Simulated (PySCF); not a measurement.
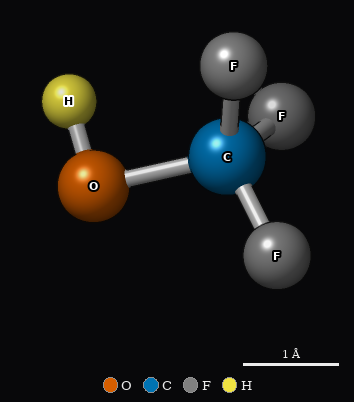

Starting structure of CHF3O. A ball-and-stick model, seen from a free direction.

The start comes from MMFF94s. Its atoms were then displaced at random by about 0.03 Å.

Level of theory: PySCF, PBE0-D3(BJ)/def2-SVP geometry optimisation, gas phase.

```xyz
6

O     0.9514   -0.5959   -0.4577
C    -0.3388    0.0062   -0.0324
F    -0.3278    1.3491   -0.1745
F    -1.2385   -0.4623   -0.7613
F    -0.4913   -0.3176    1.2375
H     1.5081   -0.0755    0.1191
```

### Where does the relaxation end?

After 9 geometry steps the energy has fallen by 0.538 eV. O1 moves most after the best rigid fit: 0.11 Å. Largest moves by element: O 0.11 Å, H 0.10 Å, F 0.07 Å, C 0.05 Å. Near-neighbour distances that change, for instance: O1–C2 1.486 → 1.338 Å, C2–F4 1.249 → 1.318 Å, C2–F5 1.319 → 1.337 Å, C2–F3 1.351 → 1.337 Å. Among the angles between lasting bonds that change: C2–O1–H6 96.5° → 109.0°, O1–C2–F5 106.0° → 112.2°, F4–C2–F5 112.7° → 108.6°. Cost: 14 s on 1 thread of Arm Neoverse V1, on a shared host.

The structure at the end:

```xyz
6

O     0.8806   -0.5104   -0.4388
C    -0.2890   -0.0016   -0.0356
F    -0.3223    1.3305   -0.1453
F    -1.2497   -0.5104   -0.7805
F    -0.5475   -0.2844    1.2455
H     1.5911   -0.1197    0.0855
```

After the run, drawn alike:

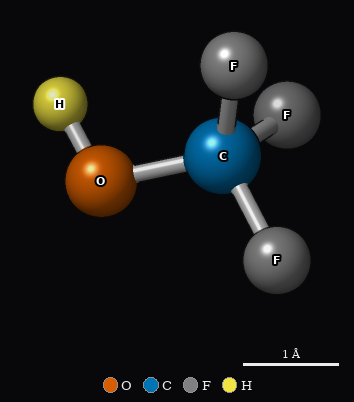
